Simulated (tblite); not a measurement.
# C₄H₈O₂SSi: geometry relaxation (part 1 of 4)

- system: C₄H₈O₂SSi
- method: GFN2-xTB geometry optimisation, gas phase (tblite 0.8.0)

It belongs to a series of runs on one base structure; here: H on C replaced by CH2SiH3.

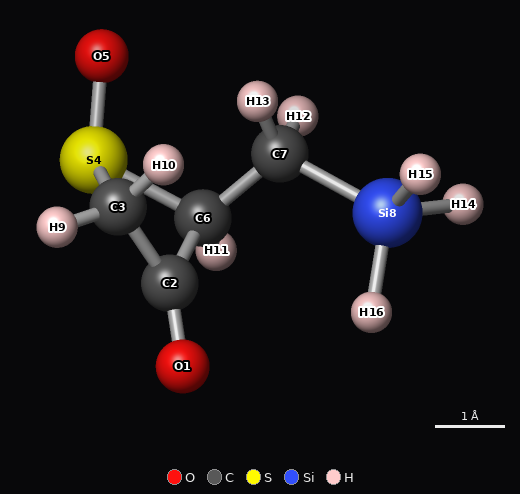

Figure 1. The input geometry (ball-and-stick view, seen at a tilt; atoms are numbered from 1 in the order of the input). Bond lengths as drawn: C–C 1.48 to 1.51 Å, C–H 1.09 to 1.13 Å, C–O 1.24 Å, C–S 1.80 Å, C–Si 1.86 Å, H–Si 1.48 to 1.49 Å and O–S 1.51 Å.

Input file:
```
{"job": {"kind": "relax", "xc": "GFN2-xTB", "basis": "xTB"}, "charge": 0, "multiplicity": 1}
O     -0.496600    -0.486400     2.472800
C     -0.821500    -0.280200     1.295700
C     -1.737400     0.628400     0.561800
S     -2.086200    -0.692900    -0.609600
O     -2.155600    -0.206900    -2.037600
C     -0.408100    -0.885800     0.000100
C      0.561100    -0.083300    -0.835000
Si     2.186800     0.266500    -0.002800
H     -2.609000     0.988500     1.129000
H     -1.195200     1.493200     0.152700
H     -0.105100    -1.946100     0.072900
H      0.802100    -0.761500    -1.702800
H      0.106000     0.817100    -1.258600
H      3.307900    -0.512500    -0.575100
H      2.519000     1.712700    -0.116500
H      2.124400    -0.042000     1.441500
```

The first line tells a small driver script what to run in tblite; the rest is the geometry in Å.

Hardware: 1 CPU thread, shared host.

Run as:
```bash
OMP_NUM_THREADS=1 python <driver script> task.json out
```

What the program printed:
```
step      E/eV     max force
  0    -698.75925    3.383
  1    -699.07560    4.653
  2    -699.21556    1.793
  3    -699.28870    0.918
  4    -699.34459    0.559
  5    -699.37684    0.379
  6    -699.39605    0.374
  7    -699.41412    0.329
  8    -699.42561    0.264
  9    -699.43477    0.230
 10    -699.44291    0.294
 11    -699.45156    0.258
 12    -699.46028    0.315
 13    -699.46768    0.300
 14    -699.47274    0.193
 15    -699.47626    0.151
 16    -699.47919    0.136
 17    -699.48214    0.208
 18    -699.48536    0.207
 19    -699.48875    0.177
 20    -699.49237    0.194
 21    -699.49655    0.202
 22    -699.50170    0.270
 23    -699.50757    0.243
 24    -699.51270    0.217
 25    -699.51586    0.150
 26    -699.51768    0.115
 27    -699.51933    0.142
 28    -699.52137    0.153
 29    -699.52348    0.164
 30    -699.52499    0.115
 31    -699.52584    0.057
 32    -699.52641    0.049
 33    -699.52701    0.070
 34    -699.52775    0.085
 35    -699.52854    0.078
 36    -699.52914    0.042
 37    -699.52951    0.043
 38    -699.52982    0.049
 39    -699.53012    0.043
 40    -699.53034    0.055
 41    -699.53051    0.031
 42    -699.53063    0.029
 43    -699.53074    0.035
 44    -699.53087    0.034
 45    -699.53102    0.036
 46    -699.53120    0.034
 47    -699.53138    0.041
 48    -699.53156    0.047
 49    -699.53171    0.032
 50    -699.53185    0.025
 51    -699.53199    0.037
 52    -699.53216    0.039
 53    -699.53235    0.050
 54    -699.53257    0.057
 55    -699.53282    0.060
 56    -699.53309    0.046
 57    -699.53333    0.036
 58    -699.53357    0.057
 59    -699.53383    0.058
 60    -699.53417    0.072
 61    -699.53454    0.062
 62    -699.53489    0.048
 63    -699.53520    0.049
 64    -699.53560    0.065
 65    -699.53605    0.063
 66    -699.53645    0.071
 67    -699.53670    0.034
 68    -699.53691    0.045
 69    -699.53719    0.059
 70    -699.53767    0.071
 71    -699.53813    0.059
 72    -699.53852    0.048
 73    -699.53885    0.040
 74    -699.53919    0.053
 75    -699.53954    0.058
 76    -699.53985    0.047
 77    -699.54011    0.038
 78    -699.54033    0.042
 79    -699.54056    0.050
 80    -699.54080    0.051
 81    -699.54102    0.046
 82    -699.54118    0.031
 83    -699.54127    0.024
 84    -699.54135    0.023
 85    -699.54146    0.040
 86    -699.54171    0.058
 87    -699.54202    0.059
 88    -699.54240    0.046
 89    -699.54270    0.043
 90    -699.54290    0.032
 91    -699.54303    0.029
 92    -699.54315    0.031
 93    -699.54326    0.029
 94    -699.54338    0.043
 95    -699.54355    0.044
 96    -699.54371    0.034
 97    -699.54382    0.024
 98    -699.54388    0.020
 99    -699.54391    0.017
100    -699.54395    0.015
101    -699.54398    0.015
102    -699.54402    0.015
103    -699.54407    0.019
104    -699.54415    0.029
105    -699.54425    0.037
106    -699.54437    0.039
107    -699.54454    0.037
108    -699.54481    0.041
109    -699.54526    0.063
110    -699.54588    0.069
111    -699.54665    0.071
112    -699.54750    0.062
113    -699.54821    0.100
114    -699.54188    0.312
115    -699.54916    0.075
116    -699.54987    0.080
117    -699.55138    0.168
118    -699.55310    0.057
119    -699.55487    0.066
120    -699.55725    0.135
121    -699.55865    0.151
122    -699.56010    0.126
123    -699.56289    0.117
124    -699.56612    0.120
125    -699.56929    0.129
126    -699.57129    0.111
127    -699.57294    0.096
128    -699.57464    0.125
129    -699.57659    0.140
130    -699.57832    0.128
131    -699.57972    0.090
132    -699.58082    0.094
133    -699.58215    0.090
134    -699.58393    0.073
135    -699.58590    0.109
136    -699.58750    0.098
137    -699.58845    0.067
138    -699.58905    0.096
139    -699.58977    0.084
140    -699.59032    0.087
141    -699.59094    0.064
142    -699.59129    0.060
143    -699.59186    0.095
144    -699.59224    0.051
145    -699.59254    0.053
146    -699.59279    0.052
147    -699.59306    0.037
148    -699.59327    0.038
149    -699.59349    0.043
150    -699.59368    0.050
151    -699.59391    0.044
152    -699.59414    0.042
153    -699.59439    0.069
154    -699.59462    0.044
155    -699.59482    0.036
156    -699.59494    0.038
157    -699.59506    0.030
158    -699.59518    0.034
159    -699.59536    0.025
160    -699.59552    0.032
161    -699.59564    0.029
162    -699.59574    0.035
163    -699.59590    0.036
164    -699.59606    0.035
165    -699.59622    0.043
166    -699.59634    0.032
167    -699.59540    0.145
168    -699.59656    0.065
169    -699.59667    0.018
170    -699.59692    0.030
171    -699.59065    0.305
172    -699.59712    0.036
173    -699.59727    0.019
174    -699.59576    0.215
175    -699.59768    0.015
176    -699.59803    0.024
177    -699.59161    0.253
178    -699.59732    0.134
179    -699.59291    0.254
180    -699.59863    0.044
181    -699.59896    0.113
182    -699.59959    0.110
183    -699.60140    0.398
184    -699.60435    0.176
185    -699.60746    0.571
186    -699.59968    0.448
187    -699.60693    0.219
188    -699.61215    0.642
189    -699.61481    0.254
190    -699.61779    0.076
191    -699.61752    0.536
192    -699.62503    0.260
193    -699.63059    0.294
194    -699.62825    0.844
195    -699.64180    0.211
196    -699.64742    0.298
197    -699.63243    1.398
198    -699.65334    0.215
199    -699.65181    0.452
200    -699.66074    0.249
201    -699.66355    0.326
202    -699.66677    0.246
203    -699.67015    0.256
204    -699.67321    0.111
205    -699.67473    0.102
206    -699.67562    0.098
207    -699.67724    0.130
208    -699.67823    0.105
209    -699.67889    0.080
210    -699.67926    0.080
211    -699.67978    0.069
212    -699.68010    0.061
213    -699.68032    0.034
214    -699.68048    0.023
215    -699.68063    0.027
216    -699.68076    0.026
217    -699.68084    0.019
218    -699.68088    0.017
219    -699.68090    0.013
220    -699.68093    0.017
221    -699.68096    0.019
222    -699.68101    0.022
223    -699.68104    0.016
224    -699.68107    0.012
225    -699.68109    0.013
226    -699.68111    0.014
227    -699.68113    0.014
228    -699.68114    0.007
```

Trajectory as extended XYZ (Å, eV, eV/Å), 50 of the 229 frames kept, from step=0 to step=228:
```
16
Properties=species:S:1:pos:R:3:forces:R:3 step=0 energy=-698.75925
O    -0.4966   -0.4864    2.4728   -1.1310   0.5060  -2.9710
C    -0.8215   -0.2802    1.2957    1.5300   0.1470   1.9030
C    -1.7374    0.6284    0.5618   -1.6970   1.9650   2.0430
S    -2.0862   -0.6929   -0.6096   -1.3970   0.4870  -3.0420
O    -2.1556   -0.2069   -2.0376    0.3790  -0.6220   2.2210
C    -0.4081   -0.8858    0.0001    1.7040  -2.2170   0.3250
C     0.5611   -0.0833   -0.8350   -0.0360  -1.1330  -1.4220
Si    2.1868    0.2665   -0.0028    1.5370   0.5710   1.0480
H    -2.6090    0.9885    1.1290    0.1050   0.1560  -0.1410
H    -1.1952    1.4932    0.1527   -0.3110  -0.3690   0.0370
H    -0.1051   -1.9461    0.0729    0.2410   0.2590  -0.0940
H     0.8021   -0.7615   -1.7028   -0.3320   0.7550   0.4050
H     0.1060    0.8171   -1.2586   -0.0230  -0.2780   0.0590
H     3.3079   -0.5125   -0.5751   -0.3400   0.1110   0.0170
H     2.5190    1.7127   -0.1165   -0.1660  -0.3630  -0.0710
H     2.1244   -0.0420    1.4415   -0.0630   0.0240  -0.3190
16
Properties=species:S:1:pos:R:3:forces:R:3 step=5 energy=-699.37684
O    -0.5366   -0.4739    2.4035    0.1260  -0.0500   0.3130
C    -0.7806   -0.2413    1.2574   -0.2840  -0.0590  -0.2400
C    -1.7880    0.6765    0.6331   -0.2560   0.0150  -0.1900
S    -2.1367   -0.6817   -0.6350    0.2260   0.0690  -0.0210
O    -2.1242   -0.1944   -2.0087    0.0860   0.1390   0.2130
C    -0.3573   -0.9404   -0.0021   -0.0510  -0.0690  -0.0830
C     0.5960   -0.1321   -0.8606    0.0530  -0.2420  -0.1810
Si    2.2431    0.2871    0.0347   -0.1010  -0.0880  -0.0570
H    -2.6587    1.0326    1.1767    0.2070   0.0060   0.1740
H    -1.2358    1.4820    0.1540   -0.3510   0.1320  -0.0530
H    -0.0598   -1.9904    0.0795    0.0440   0.2220   0.1170
H     0.7955   -0.7415   -1.7404    0.1170   0.0330  -0.1730
H     0.1086    0.7723   -1.2427    0.0830  -0.1690   0.1380
H     3.2956   -0.5110   -0.5791    0.0980  -0.0500  -0.0460
H     2.5121    1.7100   -0.1249    0.0030   0.1230  -0.0410
H     2.1193   -0.0448    1.4433   -0.0010  -0.0130   0.1310
16
Properties=species:S:1:pos:R:3:forces:R:3 step=9 energy=-699.43477
O    -0.5408   -0.4697    2.3912   -0.0670   0.0260  -0.0950
C    -0.7997   -0.2388    1.2420    0.1890   0.0960   0.0890
C    -1.8215    0.6761    0.6280    0.1210  -0.0430   0.1090
S    -2.1248   -0.6817   -0.6333   -0.1180  -0.0650  -0.1420
O    -2.0978   -0.1536   -1.9874    0.0360   0.1380  -0.0530
C    -0.3564   -0.9470   -0.0118    0.0340   0.0550   0.0470
C     0.6157   -0.1747   -0.8805   -0.0050   0.0900   0.0480
Si    2.2450    0.2789    0.0359    0.0450  -0.0350  -0.0130
H    -2.6485    1.0448    1.2269    0.0090  -0.1550   0.0590
H    -1.3125    1.5055    0.1408   -0.1790   0.0120  -0.0870
H    -0.0392   -1.9809    0.1062   -0.0750  -0.0420   0.1080
H     0.8166   -0.7423   -1.7901    0.0130  -0.0850   0.0700
H     0.1236    0.7355   -1.2186    0.0300   0.1020  -0.0750
H     3.3072   -0.5161   -0.5851    0.0110   0.0380   0.0490
H     2.5071    1.7184   -0.1338   -0.0600  -0.1700  -0.0010
H     2.1183   -0.0455    1.4583    0.0160   0.0390  -0.1120
16
Properties=species:S:1:pos:R:3:forces:R:3 step=14 energy=-699.47274
O    -0.5484   -0.4616    2.3836    0.0930   0.0520   0.0010
C    -0.7750   -0.2114    1.2316   -0.1540  -0.0270  -0.0710
C    -1.8305    0.6687    0.6386   -0.0710   0.0220  -0.0300
S    -2.1234   -0.6770   -0.6591    0.1150   0.0900   0.1260
O    -2.0681   -0.0798   -1.9841    0.0160   0.0280   0.0080
C    -0.3450   -0.9406   -0.0116   -0.0210   0.0400   0.0290
C     0.6272   -0.1850   -0.8898   -0.0190  -0.0300  -0.0020
Si    2.2511    0.2547    0.0256    0.0410   0.0070   0.0070
H    -2.6372    0.9918    1.2887   -0.0830  -0.1360   0.0110
H    -1.4302    1.5240    0.1009    0.0110  -0.0010   0.0070
H    -0.0503   -1.9769    0.1592   -0.0150   0.0470  -0.0720
H     0.8324   -0.7656   -1.7910   -0.0480  -0.0270   0.0520
H     0.1487    0.7359   -1.2275    0.0250  -0.0370  -0.0680
H     3.3311   -0.5153   -0.5773    0.0830  -0.0670  -0.0150
H     2.4870    1.6852   -0.1445    0.0210   0.0880  -0.0400
H     2.1230   -0.0380    1.4454    0.0050  -0.0500   0.0570
16
Properties=species:S:1:pos:R:3:forces:R:3 step=19 energy=-699.48875
O    -0.5283   -0.4355    2.3762   -0.0010   0.0610   0.0570
C    -0.7852   -0.1985    1.2277    0.1460   0.0600   0.0690
C    -1.8528    0.6693    0.6435   -0.0760  -0.0680   0.0240
S    -2.1123   -0.6613   -0.6597   -0.0690   0.0030  -0.1220
O    -2.0475   -0.0384   -1.9741   -0.0040  -0.0060   0.0000
C    -0.3480   -0.9241   -0.0082    0.0180  -0.0210  -0.0640
C     0.6359   -0.1887   -0.8883    0.0560   0.0060  -0.0260
Si    2.2720    0.2485    0.0240   -0.0460  -0.0120  -0.0350
H    -2.6677    0.9260    1.3117   -0.0740   0.0590  -0.0620
H    -1.4797    1.5338    0.0974   -0.0540  -0.0040   0.1690
H    -0.0620   -1.9618    0.1576    0.0050  -0.0080  -0.0130
H     0.8248   -0.7936   -1.7758    0.0410  -0.0340   0.0090
H     0.1675    0.7268   -1.2562    0.0270  -0.0200   0.0080
H     3.3603   -0.5307   -0.5725   -0.0470   0.0330   0.0380
H     2.4856    1.6871   -0.1618    0.0410  -0.0410  -0.0040
H     2.1298   -0.0501    1.4470    0.0370  -0.0080  -0.0490
16
Properties=species:S:1:pos:R:3:forces:R:3 step=23 energy=-699.50757
O    -0.4896   -0.3694    2.3816    0.0780   0.0660  -0.0830
C    -0.7768   -0.1657    1.2339   -0.2020  -0.0930  -0.0840
C    -1.9049    0.6446    0.6628    0.0120   0.0000   0.0090
S    -2.1141   -0.6478   -0.6872    0.1990   0.1030   0.0940
O    -2.0171    0.0302   -1.9706   -0.0650   0.0070  -0.1180
C    -0.3490   -0.8974   -0.0122    0.0300  -0.0070   0.0780
C     0.6608   -0.2032   -0.8975   -0.1000  -0.0380  -0.0240
Si    2.2934    0.2398    0.0146   -0.0770  -0.0290  -0.0280
H    -2.7418    0.8485    1.3237   -0.0100  -0.0020   0.0010
H    -1.5757    1.5518    0.1580   -0.0320  -0.0350   0.0870
H    -0.0759   -1.9384    0.1483   -0.0110  -0.0540   0.0990
H     0.8347   -0.8484   -1.7603    0.1060   0.0370   0.0030
H     0.2056    0.7044   -1.2961    0.0100   0.0440  -0.0250
H     3.3888   -0.5443   -0.5539   -0.0050   0.0080  -0.0310
H     2.5005    1.6762   -0.1898    0.0490  -0.0380   0.0250
H     2.1538   -0.0721    1.4332    0.0190   0.0290  -0.0010
16
Properties=species:S:1:pos:R:3:forces:R:3 step=28 energy=-699.52137
O    -0.4395   -0.2948    2.3660    0.0070   0.0000   0.0380
C    -0.7945   -0.1468    1.2302    0.1340   0.0670  -0.0290
C    -1.9560    0.6236    0.6815   -0.0560  -0.0380  -0.0640
S    -2.0951   -0.6222   -0.7153   -0.1190   0.0080  -0.0490
O    -1.9959    0.0973   -1.9786    0.0210  -0.0260   0.0210
C    -0.3514   -0.8781   -0.0106   -0.0230  -0.0290  -0.0770
C     0.6734   -0.2179   -0.9060    0.0420   0.0110   0.0220
Si    2.3055    0.2238    0.0034   -0.0020  -0.0120   0.0100
H    -2.8085    0.7632    1.3405    0.0050  -0.0390   0.0050
H    -1.6728    1.5697    0.2273    0.0320   0.0160   0.0230
H    -0.0958   -1.9230    0.1720   -0.0280   0.0240   0.0390
H     0.8664   -0.8897   -1.7456    0.0040   0.0440   0.0310
H     0.2409    0.6876   -1.3398   -0.0240  -0.0500   0.0270
H     3.4127   -0.5554   -0.5487   -0.0220  -0.0140  -0.0620
H     2.5248    1.6543   -0.2092    0.0400   0.0180   0.0200
H     2.1781   -0.0828    1.4215   -0.0090   0.0210   0.0460
16
Properties=species:S:1:pos:R:3:forces:R:3 step=33 energy=-699.52701
O    -0.4147   -0.2599    2.3531    0.0050   0.0380  -0.0580
C    -0.7895   -0.1317    1.2203   -0.0390  -0.0170   0.0420
C    -1.9768    0.6122    0.6803    0.0330   0.0340   0.0360
S    -2.1046   -0.6131   -0.7308    0.0440  -0.0140  -0.0110
O    -1.9871    0.1174   -1.9857   -0.0090  -0.0030   0.0060
C    -0.3587   -0.8742   -0.0178    0.0040   0.0060   0.0220
C     0.6797   -0.2235   -0.9030    0.0050  -0.0010   0.0030
Si    2.3121    0.2176    0.0058    0.0200   0.0220   0.0240
H    -2.8302    0.7181    1.3456    0.0240  -0.0230  -0.0130
H    -1.7024    1.5777    0.2612   -0.0340   0.0000  -0.0240
H    -0.1118   -1.9152    0.1923   -0.0110  -0.0220  -0.0400
H     0.8854   -0.8956   -1.7368   -0.0080  -0.0300  -0.0130
H     0.2460    0.6739   -1.3495   -0.0080   0.0150   0.0260
H     3.4114   -0.5632   -0.5662   -0.0510  -0.0040  -0.0130
H     2.5476    1.6473   -0.2082    0.0150  -0.0110   0.0190
H     2.1858   -0.0788    1.4280    0.0090   0.0090  -0.0040
16
Properties=species:S:1:pos:R:3:forces:R:3 step=37 energy=-699.52951
O    -0.3840   -0.2070    2.3390    0.0100   0.0310   0.0130
C    -0.7889   -0.1113    1.2144    0.0140  -0.0120  -0.0030
C    -1.9991    0.6020    0.6870   -0.0150  -0.0150  -0.0260
S    -2.0967   -0.5996   -0.7478   -0.0150  -0.0190   0.0020
O    -1.9722    0.1552   -1.9881    0.0100   0.0000   0.0180
C    -0.3607   -0.8626   -0.0194    0.0020  -0.0270  -0.0060
C     0.6916   -0.2340   -0.9029    0.0020   0.0160   0.0170
Si    2.3229    0.2124    0.0083   -0.0100  -0.0030  -0.0080
H    -2.8540    0.6518    1.3555   -0.0030   0.0140   0.0110
H    -1.7716    1.5871    0.2879   -0.0070   0.0150  -0.0090
H    -0.1330   -1.9070    0.1948    0.0070  -0.0290  -0.0140
H     0.8980   -0.9227   -1.7251   -0.0180   0.0380   0.0110
H     0.2609    0.6612   -1.3575    0.0270   0.0040  -0.0190
H     3.4070   -0.5766   -0.5794   -0.0190  -0.0120   0.0050
H     2.5714    1.6387   -0.2096    0.0000  -0.0010   0.0160
H     2.2008   -0.0788    1.4316    0.0130   0.0010  -0.0080
```

Cost: the GFN2-xTB geometry optimisation behind this (16 atoms in its input) took 3 s of wall time on one thread of Arm Neoverse N1, with a peak memory of 0.18 GiB. The machine was shared with other jobs.
